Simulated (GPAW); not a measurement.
**Run report: SnH3Cl, molecular dynamics**

SnH3Cl, SMILES [Cl][SnH3], computed with PBEsol/dzp, RKS, dispersion D3(0), scalar-relativistic datasets (GPAW 26.7.0).

The geometry comes from this level: PBE0-D4/def2-TZVP.

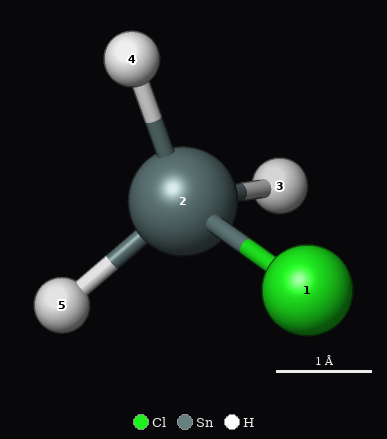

*The input geometry (ball-and-stick view, seen at a tilt; atoms are numbered from 1 in the order of the input). Sticks mark near contacts.*

### Input file (calc.py)
```python
import numpy as np
from ase import Atoms, units
from ase.calculators.mixing import SumCalculator
from ase.md.andersen import Andersen
from ase.md.velocitydistribution import MaxwellBoltzmannDistribution, Stationary, ZeroRotation
from ase.units import Bohr
from dftd3.ase import DFTD3
from gpaw import GPAW, setup_paths
from gpaw.atom.configurations import parameters
from gpaw.atom.generator import Generator

positions_bohr = np.array(
              [[ -3.475962,   0.628145,   1.946229],
               [  0.319175,  -0.084093,  -0.184248],
               [ -0.227712,   0.685782,  -3.254864],
               [  0.987760,  -3.201574,   0.209949],
               [  2.491037,   1.832845,   1.204511]])
atoms = Atoms(['Cl', 'Sn', 'H', 'H', 'H'], positions=positions_bohr * Bohr)
atoms.center(vacuum=4.5)

for symbol in ['Cl', 'H', 'Sn']:
    Generator(symbol, xcname='PBEsol', scalarrel=True, nofiles=True, txt=None).run(**parameters[symbol])
setup_paths.insert(0, '.')

calc = GPAW(mode='lcao',
            basis='dzp',
            h=0.18,
            xc='PBEsol',
            maxiter=120,
            symmetry='off',
            txt='mol.txt')
atoms.calc = SumCalculator([DFTD3(method='PBEsol', damping='d3zero'), calc])

rng = np.random.default_rng(942)
MaxwellBoltzmannDistribution(atoms, temperature_K=100, rng=rng)
Stationary(atoms)
ZeroRotation(atoms)
dyn = Andersen(atoms, timestep=0.5 * units.fs, temperature_K=100, andersen_prob=0.05, rng=rng, trajectory='md.traj', logfile='-')
dyn.run(50)
```

Machine: 1 thread of Arm Neoverse V1, 24 GiB of memory available, shared host.

Command:
```bash
python3 -u calc.py | tee calc.out
```

### The program's output
```
DeprecationWarning: Use thermalize_momenta
Time[ps]      Etot[eV]     Epot[eV]     Ekin[eV]    T[K]
0.0000         -15.5332     -15.5893       0.0561    86.8
0.0005         -15.5348     -15.5906       0.0559    86.4
0.0010         -15.5338     -15.5910       0.0573    88.6
0.0015         -15.5381     -15.5906       0.0525    81.2
0.0020         -15.5387     -15.5889       0.0502    77.7
0.0025         -15.5387     -15.5864       0.0477    73.8
0.0030         -15.5450     -15.5832       0.0382    59.2
0.0035         -15.5450     -15.5798       0.0348    53.9
0.0040         -15.5406     -15.5761       0.0356    55.0
0.0045         -15.5406     -15.5727       0.0321    49.7
0.0050         -15.5307     -15.5697       0.0389    60.2
0.0055         -15.5349     -15.5677       0.0328    50.8
0.0060         -15.5459     -15.5664       0.0205    31.7
0.0065         -15.5459     -15.5659       0.0200    30.9
0.0070         -15.5448     -15.5660       0.0211    32.7
0.0075         -15.5448     -15.5665       0.0217    33.6
0.0080         -15.5496     -15.5674       0.0178    27.6
0.0085         -15.5499     -15.5684       0.0185    28.6
0.0090         -15.5499     -15.5692       0.0193    29.8
0.0095         -15.5588     -15.5705       0.0117    18.2
0.0100         -15.5282     -15.5721       0.0440    68.0
0.0105         -15.5282     -15.5738       0.0457    70.7
0.0110         -15.5282     -15.5755       0.0474    73.3
0.0115         -15.5285     -15.5772       0.0486    75.2
0.0120         -15.5318     -15.5783       0.0465    72.0
0.0125         -15.4891     -15.5806       0.0915   141.5
0.0130         -15.4892     -15.5819       0.0928   143.5
0.0135         -15.4891     -15.5822       0.0931   144.1
0.0140         -15.4891     -15.5818       0.0927   143.4
0.0145         -15.4891     -15.5810       0.0919   142.1
0.0150         -15.4853     -15.5796       0.0942   145.8
0.0155         -15.4853     -15.5783       0.0930   143.9
0.0160         -15.4938     -15.5780       0.0842   130.3
0.0165         -15.4938     -15.5781       0.0844   130.5
0.0170         -15.4938     -15.5787       0.0850   131.5
0.0175         -15.4938     -15.5796       0.0859   132.9
0.0180         -15.4938     -15.5807       0.0869   134.4
0.0185         -15.4938     -15.5816       0.0877   135.7
0.0190         -15.4939     -15.5820       0.0881   136.3
0.0195         -15.4939     -15.5816       0.0877   135.7
0.0200         -15.4939     -15.5804       0.0865   133.8
0.0205         -15.4939     -15.5783       0.0844   130.5
0.0210         -15.4919     -15.5754       0.0835   129.1
0.0215         -15.4927     -15.5717       0.0790   122.2
0.0220         -15.4927     -15.5676       0.0749   115.9
0.0225         -15.5077     -15.5637       0.0561    86.8
0.0230         -15.5077     -15.5600       0.0523    80.9
0.0235         -15.5076     -15.5563       0.0487    75.3
0.0240         -15.5076     -15.5531       0.0455    70.4
0.0245         -15.5076     -15.5504       0.0428    66.3
0.0250         -15.5055     -15.5473       0.0418    64.6
```

### Trajectory as extended XYZ (Å, eV, eV/Å), 19 of the 51 frames kept, from step=0 to step=50
```
5
Properties=species:S:1:pos:R:3:forces:R:3 step=0 time_fs=0.0 energy=-15.58930 temperature=86.8
Cl    4.5000    6.5266    7.2523   -0.2206   0.0402   0.1167
Sn    6.5083    6.1497    6.1249   -0.0043  -0.0035   0.0081
H     6.2189    6.5571    4.5000   -0.0092   0.0278  -0.1724
H     6.8621    4.5000    6.3335    0.0672  -0.1710   0.0027
H     7.6576    7.1641    6.8598    0.1434   0.0995   0.0503
5
Properties=species:S:1:pos:R:3:forces:R:3 step=3 time_fs=1.5 energy=-15.59062 temperature=81.2
Cl    4.4976    6.5275    7.2536   -0.1852   0.0203   0.0771
Sn    6.5089    6.1495    6.1245    0.1252   0.1341   0.1029
H     6.2258    6.5397    4.4880    0.0119   0.0478  -0.0958
H     6.8656    4.4950    6.3211    0.0642  -0.1235   0.0193
H     7.6541    7.1817    6.8913   -0.0372  -0.0900  -0.1063
5
Properties=species:S:1:pos:R:3:forces:R:3 step=6 time_fs=3.0 energy=-15.58323 temperature=59.2
Cl    4.4959    6.5283    7.2539   -0.1602   0.0043   0.0469
Sn    6.5094    6.1492    6.1244    0.2072   0.3389   0.1076
H     6.2328    6.5233    4.4729    0.0385   0.0591   0.0309
H     6.8704    4.4977    6.3080    0.0769  -0.1725   0.0570
H     7.6497    7.1973    6.9194   -0.1640  -0.2331  -0.2432
5
Properties=species:S:1:pos:R:3:forces:R:3 step=8 time_fs=4.0 energy=-15.57613 temperature=55.0
Cl    4.4956    6.5288    7.2533   -0.1632  -0.0026   0.0423
Sn    6.5095    6.1491    6.1245    0.2434   0.4136   0.0739
H     6.2323    6.5131    4.4632    0.0529   0.0580   0.1218
H     6.8743    4.4975    6.3001    0.0814  -0.1769   0.0727
H     7.6448    7.2051    6.9356   -0.2148  -0.2893  -0.3063
5
Properties=species:S:1:pos:R:3:forces:R:3 step=11 time_fs=5.5 energy=-15.56770 temperature=50.8
Cl    4.4951    6.5292    7.2503   -0.1811  -0.0106   0.0548
Sn    6.5097    6.1491    6.1255    0.2417   0.4160  -0.0436
H     6.2248    6.4983    4.4505    0.0933   0.0654   0.2668
H     6.8816    4.4949    6.2890    0.0718  -0.1430   0.0870
H     7.6335    7.2111    6.9516   -0.2229  -0.3117  -0.3511
5
Properties=species:S:1:pos:R:3:forces:R:3 step=14 time_fs=7.0 energy=-15.56597 temperature=32.7
Cl    4.4946    6.5293    7.2485   -0.1908  -0.0195   0.0600
Sn    6.5100    6.1492    6.1261    0.1800   0.3061  -0.1364
H     6.2192    6.4848    4.4446    0.1193   0.0706   0.3192
H     6.8904    4.4915    6.2809    0.0561  -0.0851   0.0954
H     7.6175    7.2103    6.9575   -0.1561  -0.2556  -0.3285
5
Properties=species:S:1:pos:R:3:forces:R:3 step=17 time_fs=8.5 energy=-15.56839 temperature=28.6
Cl    4.4939    6.5296    7.2474   -0.1950  -0.0262   0.0612
Sn    6.5103    6.1493    6.1265    0.0675   0.0915  -0.2102
H     6.2161    6.4729    4.4452    0.1199   0.0895   0.2970
H     6.8983    4.4863    6.2747    0.0386  -0.0056   0.1026
H     7.5983    7.2038    6.9561   -0.0322  -0.1435  -0.2498
5
Properties=species:S:1:pos:R:3:forces:R:3 step=19 time_fs=9.5 energy=-15.57053 temperature=18.2
Cl    4.4933    6.5299    7.2469   -0.1867  -0.0298   0.0603
Sn    6.5105    6.1493    6.1267    0.0297  -0.0284  -0.2120
H     6.2155    6.4696    4.4492    0.1099   0.0994   0.2515
H     6.9033    4.4829    6.2717    0.0232   0.0475   0.1018
H     7.5953    7.1977    6.9520    0.0250  -0.0864  -0.1990
5
Properties=species:S:1:pos:R:3:forces:R:3 step=22 time_fs=11.0 energy=-15.57554 temperature=73.3
Cl    4.4905    6.5250    7.2463   -0.1469  -0.0379   0.0523
Sn    6.5112    6.1509    6.1269    0.0164  -0.1577  -0.1420
H     6.2146    6.4729    4.4594    0.0837   0.1192   0.1491
H     6.9094    4.4802    6.2690    0.0018   0.1090   0.0966
H     7.6051    7.1886    6.9424    0.0508  -0.0385  -0.1517
5
Properties=species:S:1:pos:R:3:forces:R:3 step=25 time_fs=12.5 energy=-15.58062 temperature=141.5
Cl    4.4876    6.5200    7.2466   -0.1026  -0.0289   0.0416
Sn    6.5120    6.1523    6.1269   -0.0471  -0.2385  -0.0600
H     6.2155    6.4788    4.4725    0.0422   0.1423  -0.0030
H     6.9085    4.4834    6.2681    0.0044   0.0830   0.0958
H     7.6161    7.1787    6.9243    0.1082   0.0443  -0.0687
5
Properties=species:S:1:pos:R:3:forces:R:3 step=28 time_fs=14.0 energy=-15.58182 temperature=143.4
Cl    4.4848    6.5150    7.2470   -0.0516  -0.0036   0.0333
Sn    6.5128    6.1538    6.1269   -0.2110  -0.3066  -0.0602
H     6.2174    6.4877    4.4857   -0.0062   0.1513  -0.1630
H     6.8936    4.4901    6.2695    0.0293  -0.0180   0.1031
H     7.6297    7.1698    6.8829    0.2493   0.1895   0.0846
5
Properties=species:S:1:pos:R:3:forces:R:3 step=31 time_fs=15.5 energy=-15.57835 temperature=143.9
Cl    4.4820    6.5101    7.2475   -0.0052   0.0216   0.0344
Sn    6.5137    6.1552    6.1270   -0.3378  -0.3162  -0.0651
H     6.2064    6.4920    4.4955   -0.0235   0.1504  -0.2569
H     6.8794    4.4966    6.2731    0.0608  -0.1112   0.1071
H     7.6486    7.1649    6.8432    0.3110   0.2637   0.1807
5
Properties=species:S:1:pos:R:3:forces:R:3 step=33 time_fs=16.5 energy=-15.57811 temperature=130.5
Cl    4.4813    6.5068    7.2478    0.0110   0.0343   0.0464
Sn    6.5139    6.1561    6.1271   -0.3566  -0.2730  -0.1049
H     6.1956    6.4940    4.4964   -0.0154   0.1383  -0.2413
H     6.8717    4.4996    6.2768    0.0774  -0.1572   0.1039
H     7.6660    7.1647    6.8188    0.2913   0.2722   0.1958
5
Properties=species:S:1:pos:R:3:forces:R:3 step=36 time_fs=18.0 energy=-15.58066 temperature=134.4
Cl    4.4802    6.5019    7.2483    0.0346   0.0420   0.0641
Sn    6.5142    6.1575    6.1272   -0.3044  -0.1615  -0.1680
H     6.1793    6.4994    4.4936    0.0131   0.1087  -0.1644
H     6.8616    4.5014    6.2842    0.0852  -0.1768   0.1015
H     7.6970    7.1691    6.7856    0.1702   0.1850   0.1546
5
Properties=species:S:1:pos:R:3:forces:R:3 step=39 time_fs=19.5 energy=-15.58163 temperature=135.7
Cl    4.4791    6.4970    7.2492    0.0587   0.0426   0.0771
Sn    6.5145    6.1588    6.1271   -0.1847  -0.0379  -0.2277
H     6.1632    6.5072    4.4877    0.0448   0.0682  -0.0471
H     6.8533    4.4995    6.2941    0.0897  -0.1379   0.0859
H     7.7316    7.1774    6.7561   -0.0195   0.0357   0.0956
5
Properties=species:S:1:pos:R:3:forces:R:3 step=42 time_fs=21.0 energy=-15.57537 temperature=129.1
Cl    4.4781    6.4921    7.2502    0.0808   0.0631   0.0860
Sn    6.5147    6.1602    6.1270   -0.0481   0.0494  -0.2901
H     6.1481    6.5163    4.4807    0.0810   0.0157   0.0838
H     6.8470    4.4946    6.3058    0.0945  -0.0591   0.0614
H     7.7658    7.1866    6.7287   -0.2090  -0.0972   0.0426
5
Properties=species:S:1:pos:R:3:forces:R:3 step=44 time_fs=22.0 energy=-15.56760 temperature=115.9
Cl    4.4774    6.4888    7.2508    0.0938   0.0900   0.0918
Sn    6.5148    6.1611    6.1270    0.0257   0.1100  -0.3316
H     6.1390    6.5225    4.4769    0.0987  -0.0114   0.1550
H     6.8439    4.4934    6.3144    0.0951  -0.0340   0.0470
H     7.7863    7.1916    6.7110   -0.3023  -0.1660   0.0210
5
Properties=species:S:1:pos:R:3:forces:R:3 step=47 time_fs=23.5 energy=-15.55633 temperature=75.3
Cl    4.4765    6.4921    7.2519    0.1323   0.0806   0.0913
Sn    6.5150    6.1601    6.1268    0.0879   0.1639  -0.3683
H     6.1271    6.5296    4.4742    0.1235  -0.0546   0.2249
H     6.8409    4.4893    6.3280    0.0821   0.0202   0.0252
H     7.8115    7.1941    6.6848   -0.4152  -0.2387   0.0052
5
Properties=species:S:1:pos:R:3:forces:R:3 step=50 time_fs=25.0 energy=-15.54730 temperature=64.6
Cl    4.4756    6.4954    7.2530    0.1652   0.0782   0.0913
Sn    6.5152    6.1590    6.1265    0.1116   0.1666  -0.3698
H     6.1178    6.5356    4.4761    0.1236  -0.0809   0.2402
H     6.8397    4.4855    6.3423    0.0719   0.0740   0.0164
H     7.8279    7.1960    6.6587   -0.4710  -0.2729   0.0191
```

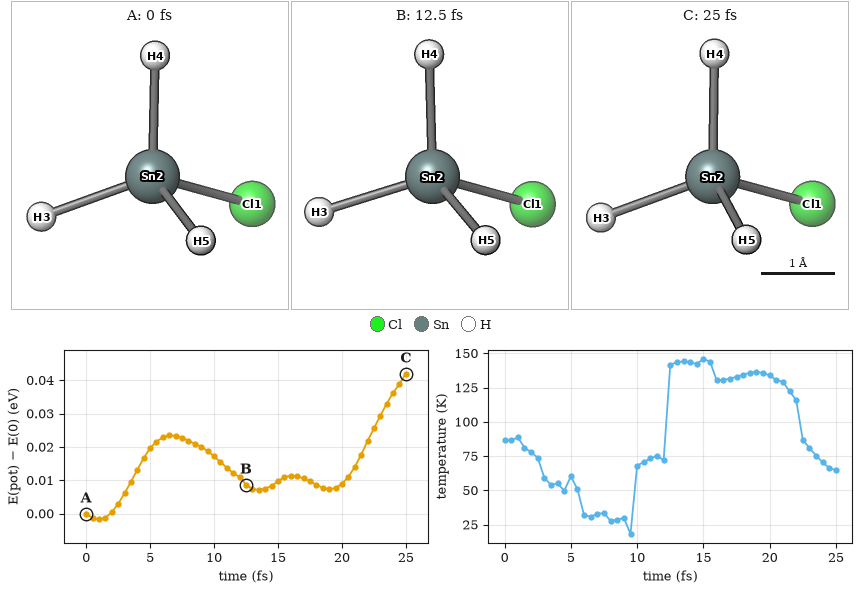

*Frames of the molecular dynamics (ball-and-stick, seen at a tilt) above the curves, on which the letters mark them.*

The trajectory kept here has 51 frames over 25 fs. The temperature starts at 87 K, ranges from 18 to 146 K and averages 121 K over the second half. The potential energy ends 0.042 eV above its first value. After an unweighted best fit of the last frame on the first, the root-mean-square displacement is 0.09 Å, and H5 has moved furthest (0.15 Å).

### Summary

| quantity | value |
| --- | --- |
| outcome | finished |
| mean temperature over the second half | 121 K |
| trajectory | 51 frames kept, 25 fs |
| basis functions (step not recorded) | 51 |
| wall time | 4.2 min |
| peak memory | 0.69 GiB |

### Notes

The record of the run, not the program, notes: datasets made with stock radii, not tested. So short a trajectory is not equilibrated.
